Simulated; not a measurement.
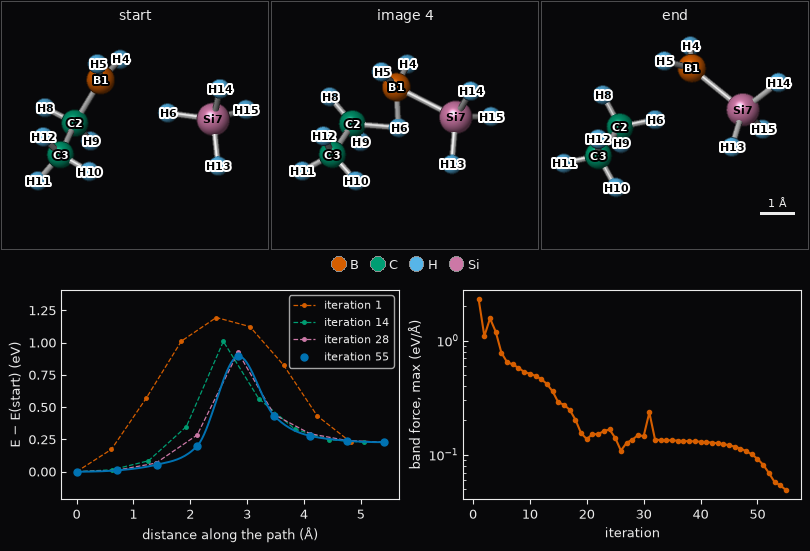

NEB run on C2H11BSi, made up of C₂H₇B and SiH$_{4}$. Images are numbered from 0 (start) to 8 (end). The plot follows the band through its iterations. Style: ball-and-stick. Shown at a tilt.

Computed with RKS B3LYP/def2-SVP. Run with 7 movable images; climbing image from the first iteration; force threshold 0.05 eV/Å; iteration limit 60; optimiser FIRE; starting path through a guess of the saddle point.

Did the band converge, and can the barrier be trusted?

The run is converged, with reservations. The band converged in 55 iterations. The largest component of the band force went from 2.3 to 0.049 eV/Å. The climbing image converged on the top of the path. Its curvatures weren't checked. The first iteration put the highest image at 1.20 eV. Forward barrier 0.90 eV, backward barrier 0.67 eV, with image 4 at the top; the reaction energy is +0.23 eV.

Limits of the set-up: the start holds two separate molecules, 2.4 Å apart at their closest, whose relative position is a soft coordinate and is computed without a dispersion correction.

The run took 9.2 min on 2 threads of Intel(R) Xeon(R) 6975P-C (Granite Rapids), on a shared host, peak memory 0.29 GiB.
